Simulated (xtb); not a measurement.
## GaHBrCl: geometry relaxation (part 1 of 2)

The run: geometry relaxation of GaHBrCl, SMILES [Cl][GaH][Br]. Method and program: GFN1-xTB (xtb 6.7.1 later snapshot).

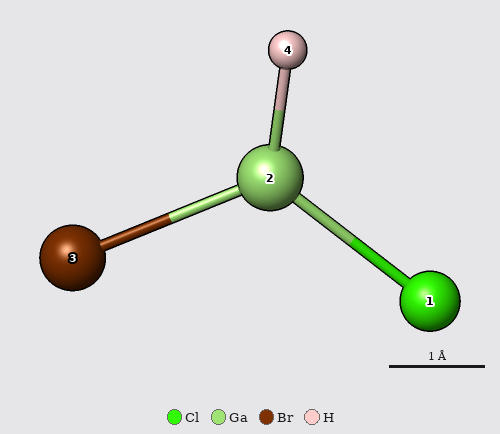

**Figure 1.** The input geometry (ball-and-stick view, seen at a tilt; atoms are numbered from 1 in the order of the input). Sticks mark near contacts.

## Summary

| quantity | value |
| --- | --- |
| outcome | converged |
| electrons treated | 18 |
| total energy | −10.122268 hartree |
| dispersion energy | −0.001246 hartree |
| basis functions | 32 |
| HOMO | −12.13 eV |
| LUMO | −6.29 eV |
| dipole moment | 2.78 D |
| hardware | 1 thread of Arm Neoverse V1, 24 GiB of memory available, shared host |
| peak memory | 0.074 GiB |

## Input (mol.xyz)
```
4
BrClGaH
Cl    -2.03107000    -0.10648000    -0.50388000
Ga     0.07269000     0.14713000    -0.00943000
Br     1.09712000    -1.69260000     0.93387000
H      0.83713000     1.43103000    -0.35440000
```

## File .CHRG
```
0
```

## File .UHF
```
0
```

Command:
```bash
xtb mol.xyz --gfn 1 --opt extreme > mol.out 2> xtb.err
```

## What the program printed
```
* xtb version 6.7.1
   ID    Z sym.   atoms
    1   17 Cl     1
    2   31 Ga     2
    3   35 Br     3
    4    1 H      4

           -------------------------------------------------
          |                Calculation Setup                |
           -------------------------------------------------

          program call               : xtb mol.xyz --gfn 1 --opt extreme
          coordinate file            : mol.xyz
          omp threads                :                     1

           -------------------------------------------------
          |                 G F N 1 - x T B                 |
           -------------------------------------------------

      * Hamiltonian:
        H0-scaling (s, p, d)           1.850000    2.250000    2.000000
        zeta-weighting                 0.000000
      * Dispersion:
        s8                             2.400000
        a1                             0.630000
        a2                             5.000000
        s9                             0.000000
      * Repulsion:
        kExp                           1.500000
        rExp                           1.000000
      * Coulomb:
        alpha                          2.000000
        third order                    atomic
        anisotropic                    false
      * Halogen bond correction:
        rad-scale                      1.300000
        damping                        0.440000

          ...................................................
          :                      SETUP                      :
          :.................................................:
          :  # basis functions                  32          :
          :  # atomic orbitals                  29          :
          :  # shells                           11          :
          :  # electrons                        18          :
          :  # halogen bonds                     0          :
          :  max. iterations                   250          :
          :  Hamiltonian                  GFN1-xTB          :
          :  restarted?                      false          :
          :  GBSA solvation                  false          :
          :  PC potential                    false          :
          :  electronic temp.          300.0000000     K    :
          :  accuracy                    1.0000000          :
          :  -> integral cutoff          0.2500000E+02      :
          :  -> integral neglect         0.1000000E-07      :
          :  -> SCF convergence          0.1000000E-05 Eh   :
          :  -> wf. convergence          0.2000000E-04 e    :
          :  Broyden damping             0.4000000          :
          :  net charge                          0          :
          :  unpaired electrons                  0          :
          ...................................................

 iter      E             dE          RMSdq      gap      omega  full diag
   1    -10.0219694 -0.100220E+02  0.551E+00    4.32       0.0  T
   2    -10.0973206 -0.753512E-01  0.359E+00    5.51       1.0  T
   3    -10.1446144 -0.472939E-01  0.176E+00    5.74       1.0  T
   4    -10.1418751  0.273937E-02  0.611E-01    5.51       1.0  T
   5    -10.1433628 -0.148768E-02  0.428E-01    5.83       1.0  T
   6    -10.1447260 -0.136320E-02  0.813E-03    5.71       6.1  T
   7    -10.1447262 -0.276396E-06  0.713E-03    5.71       7.0  T
   8    -10.1447265 -0.283224E-06  0.926E-04    5.71      54.0  T
   9    -10.1447265 -0.347165E-08  0.189E-04    5.71     263.9  T
  10    -10.1447265 -0.227173E-09  0.173E-06    5.71   28971.1  T

   *** convergence criteria satisfied after 10 iterations ***

         #    Occupation            Energy/Eh            Energy/eV
      -------------------------------------------------------------
         1        2.0000           -0.9003699             -24.5003
       ...           ...                  ...                  ...
         3        2.0000           -0.5633903             -15.3306
         4        2.0000           -0.4862731             -13.2322
         5        2.0000           -0.4799434             -13.0599
         6        2.0000           -0.4753277             -12.9343
         7        2.0000           -0.4579220             -12.4607
         8        2.0000           -0.4552275             -12.3874
         9        2.0000           -0.4492795             -12.2255 (HOMO)
        10                         -0.2393820              -6.5139 (LUMO)
        11                         -0.1855976              -5.0504
        12                         -0.1131607              -3.0793
        13                         -0.1120340              -3.0486
        14                         -0.1084928              -2.9522
       ...                                ...                  ...
        29                          0.9125743              24.8324
      -------------------------------------------------------------
                  HL-Gap            0.2098975 Eh            5.7116 eV
             Fermi-level           -0.3443307 Eh           -9.3697 eV

 SCC (total)                   0 d,  0 h,  0 min,  0.005 sec
 SCC setup                      ...        0 min,  0.000 sec (  1.490%)
 Dispersion                     ...        0 min,  0.000 sec (  0.621%)
 classical contributions        ...        0 min,  0.000 sec (  0.126%)
 integral evaluation            ...        0 min,  0.001 sec ( 24.234%)
 iterations                     ...        0 min,  0.002 sec ( 38.270%)
 molecular gradient             ...        0 min,  0.001 sec ( 31.806%)
 printout                       ...        0 min,  0.000 sec (  3.109%)

         :::::::::::::::::::::::::::::::::::::::::::::::::::::
         ::                     SUMMARY                     ::
         :::::::::::::::::::::::::::::::::::::::::::::::::::::
         :: total energy             -10.121424846325 Eh    ::
         :: gradient norm              0.019929738308 Eh/a0 ::
         :: HOMO-LUMO gap              5.711602485430 eV    ::
         ::.................................................::
         :: SCC energy               -10.144726523233 Eh    ::
         :: -> electrostatic           0.003993586819 Eh    ::
         :: repulsion energy           0.024542587419 Eh    ::
         :: dispersion energy         -0.001240910511 Eh    ::
         :: halogen bond corr.         0.000000000000 Eh    ::
         :: add. restraining           0.000000000000 Eh    ::
         :: total charge              -0.000000000000 e     ::
         :::::::::::::::::::::::::::::::::::::::::::::::::::::

      -----------------------------------------------------------
     |                   =====================                   |
     |                        A N C O P T                        |
     |                   =====================                   |
     |               Approximate Normal Coordinate               |
     |                Rational Function Optimizer                |
      -----------------------------------------------------------

          ...................................................
          :                      SETUP                      :
          :.................................................:
          :   optimization level           extreme          :
          :   max. optcycles                   200          :
          :   ANC micro-cycles                  20          :
          :   degrees of freedom                 6          :
          :.................................................:
          :   RF solver                   davidson          :
          :   write xtbopt.log                true          :
          :   linear?                        false          :
          :   energy convergence         0.5000000E-07 Eh   :
          :   grad. convergence          0.5000000E-04 Eh/α :
          :   maximum RF displ.          1.0000000          :
          :   Hlow (freq-cutoff)         0.1000000E-01      :
          :   Hmax (freq-cutoff)         5.0000000          :
          :   S6 in model hess.         20.0000000          :
          ...................................................

generating ANC from exact Hessian ...
Using Lindh-Hessian (1995)
 Shifting diagonal of input Hessian by    9.6939054460698695E-003
 Lowest  eigenvalues of input Hessian
    0.000000    0.000000    0.000000    0.000000    0.000000    0.000000
    0.010000    0.011938    0.015103    0.085217    0.192777    0.402600
 Highest eigenvalues
    0.010000    0.011938    0.015103    0.085217    0.192777    0.402600

........................................................................
.............................. CYCLE    1 ..............................
........................................................................

 iter      E             dE          RMSdq      gap      omega  full diag
   1    -10.1447265 -0.101447E+02  0.128E-06    5.71       0.0  T
   2    -10.1447265 -0.888178E-14  0.612E-07    5.71   81666.7  T
   3    -10.1447265  0.124345E-13  0.138E-07    5.71  100000.0  T
     SCC iter.                  ...        0 min,  0.001 sec
     gradient                   ...        0 min,  0.002 sec
 * total energy  :   -10.1214248 Eh     change       -0.8881784E-14 Eh
   gradient norm :     0.0199297 Eh/α   predicted     0.0000000E+00 (-100.00%)
   displ. norm   :     0.2311176 α      lambda       -0.2545001E-02
   maximum displ.:     0.1441418 α      in ANC's #2, #1, #5, ...

........................................................................
.............................. CYCLE    2 ..............................
........................................................................

 iter      E             dE          RMSdq      gap      omega  full diag
   1    -10.1445923 -0.101446E+02  0.257E-01    5.77       0.0  T
   2    -10.1449262 -0.333825E-03  0.158E-01    5.62       1.0  T
   3    -10.1450870 -0.160793E-03  0.231E-02    5.68       2.2  T
   4    -10.1450888 -0.182797E-05  0.804E-03    5.68       6.2  T
   5    -10.1450888 -0.238879E-07  0.125E-03    5.68      40.0  T
   6    -10.1450888 -0.845581E-09  0.197E-04    5.68     254.3  T
   7    -10.1450888 -0.304743E-09  0.164E-05    5.68    3058.0  T
     SCC iter.                  ...        0 min,  0.001 sec
     gradient                   ...        0 min,  0.001 sec
 * total energy  :   -10.1217303 Eh     change       -0.3054847E-03 Eh
   gradient norm :     0.0160347 Eh/α   predicted    -0.1340474E-02 ( 338.80%)
   displ. norm   :     0.1332466 α      lambda       -0.1222401E-02
   maximum displ.:     0.1104053 α      in ANC's #1, #4, #3, ...

........................................................................
.............................. CYCLE    3 ..............................
........................................................................

 iter      E             dE          RMSdq      gap      omega  full diag
   1    -10.1490212 -0.101490E+02  0.149E-01    5.88       0.0  T
   2    -10.1491187 -0.975357E-04  0.944E-02    5.96       1.0  T
   3    -10.1491671 -0.484065E-04  0.309E-02    5.93       1.6  T
   4    -10.1491673 -0.201737E-06  0.954E-03    5.93       5.2  T
   5    -10.1491673 -0.193527E-07  0.286E-04    5.93     175.0  T
   6    -10.1491673 -0.302714E-09  0.827E-05    5.93     604.3  T
   7    -10.1491673 -0.207976E-10  0.220E-05    5.93    2276.0  T
     SCC iter.                  ...        0 min,  0.001 sec
     gradient                   ...        0 min,  0.001 sec
 * total energy  :   -10.1221529 Eh     change       -0.4225823E-03 Eh
   gradient norm :     0.0068460 Eh/α   predicted    -0.6220507E-03 (  47.20%)
   displ. norm   :     0.0757604 α      lambda       -0.3428072E-03
   maximum displ.:     0.0521788 α      in ANC's #2, #4, #1, ...

........................................................................
.............................. CYCLE    4 ..............................
........................................................................

 iter      E             dE          RMSdq      gap      omega  full diag
   1    -10.1467365 -0.101467E+02  0.751E-02    5.81       0.0  T
   2    -10.1467417 -0.515544E-05  0.348E-02    5.80       1.4  T
   3    -10.1467418 -0.123881E-06  0.142E-02    5.81       3.5  T
   4    -10.1467422 -0.404123E-06  0.653E-03    5.80       7.7  T
   5    -10.1467423 -0.967153E-07  0.926E-05    5.80     539.7  T
   6    -10.1467423 -0.141398E-11  0.367E-05    5.80    1362.7  T
     SCC iter.                  ...        0 min,  0.001 sec
     gradient                   ...        0 min,  0.001 sec
 * total energy  :   -10.1222259 Eh     change       -0.7299414E-04 Eh
   gradient norm :     0.0042450 Eh/α   predicted    -0.1723884E-03 ( 136.17%)
   displ. norm   :     0.0321129 α      lambda       -0.8475973E-04
   maximum displ.:     0.0216081 α      in ANC's #2, #3, #5, ...

........................................................................
.............................. CYCLE    5 ..............................
........................................................................

 iter      E             dE          RMSdq      gap      omega  full diag
   1    -10.1474076 -0.101474E+02  0.287E-02    5.84       0.0  T
   2    -10.1474093 -0.172279E-05  0.135E-02    5.83       3.7  T
   3    -10.1474095 -0.210471E-06  0.698E-03    5.84       7.2  T
   4    -10.1474097 -0.193409E-06  0.277E-03    5.84      18.0  T
   5    -10.1474097 -0.124282E-08  0.909E-05    5.84     549.9  T
   6    -10.1474097 -0.178595E-10  0.146E-05    5.84    3430.4  T
     SCC iter.                  ...        0 min,  0.001 sec
     gradient                   ...        0 min,  0.003 sec
 * total energy  :   -10.1222674 Eh     change       -0.4152728E-04 Eh
   gradient norm :     0.0006084 Eh/α   predicted    -0.4242328E-04 (   2.16%)
   displ. norm   :     0.0190733 α      lambda       -0.3401478E-05
   maximum displ.:     0.0145668 α      in ANC's #1, #3, #4, ...

........................................................................
.............................. CYCLE    6 ..............................
........................................................................

 iter      E             dE          RMSdq      gap      omega  full diag
   1    -10.1476609 -0.101477E+02  0.946E-03    5.85       0.0  T
   2    -10.1476613 -0.400206E-06  0.648E-03    5.85       7.7  T
   3    -10.1476615 -0.210532E-06  0.224E-03    5.85      22.3  T
   4    -10.1476615 -0.323634E-09  0.559E-04    5.85      89.5  T
   5    -10.1476615 -0.783960E-10  0.961E-06    5.85    5201.1  T
   6    -10.1476615 -0.136779E-12  0.363E-06    5.85   13768.7  T
     SCC iter.                  ...        0 min,  0.001 sec
     gradient                   ...        0 min,  0.001 sec
 * total energy  :   -10.1222635 Eh     change        0.3970771E-05 Eh
   gradient norm :     0.0012088 Eh/α   predicted    -0.1699152E-05 (-142.79%)
   displ. norm   :     0.0159008 α      lambda       -0.6580886E-05
   maximum displ.:     0.0150054 α      in ANC's #1, #4, #3, ...

........................................................................
.............................. CYCLE    7 ..............................
........................................................................
```

Cost: the xtb run behind this (4 atoms in its input) took 0.06 s of wall time on one thread of Arm Neoverse V1. The machine was shared, so the time is rough.
